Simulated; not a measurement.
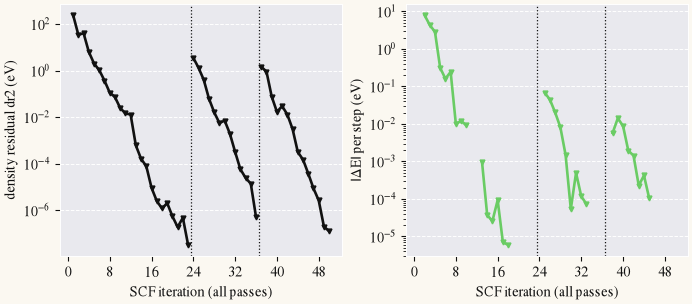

The plot shows the SCF iterations of a calculation: density residual dr2, step-to-step change of the Harris–Foulkes energy. Each stretch between dotted lines is the SCF of one geometry step of a relaxation. Energy differences below 3 × 10⁻⁶ eV aren't drawn. dr2 is the charge part; the magnetisation has a residual of its own.

- system: YCrCl2 (P1, 8 atoms in the cell)
- method: DFT PBE, scalar-relativistic, plane waves, PAW; cutoff 420 eV, 6×6×2 k-mesh, Gaussian smearing of 0.2 eV, collinear spins

How did this run end?

Answer. It did not finish: the time limit cut it off after 50 iterations in all. There are 3 passes, of 23, 13 and 14 iterations. In pass 3, the residual is still falling at the last step (down to 1.3 × 10⁻⁷). The program keeps the magnetisation out of the quasi-Newton mixer until iteration 7 and then restarts the mixer with it.

Run time: the PBE cell relaxation behind this (8 atoms in its input) was stopped at its time limit after 9.1 min of wall time on one thread of Intel Xeon at 2.5 GHz (Skylake/Cascade Lake), with a peak memory of 0.83 GiB. The host was shared, and the program was a development build.
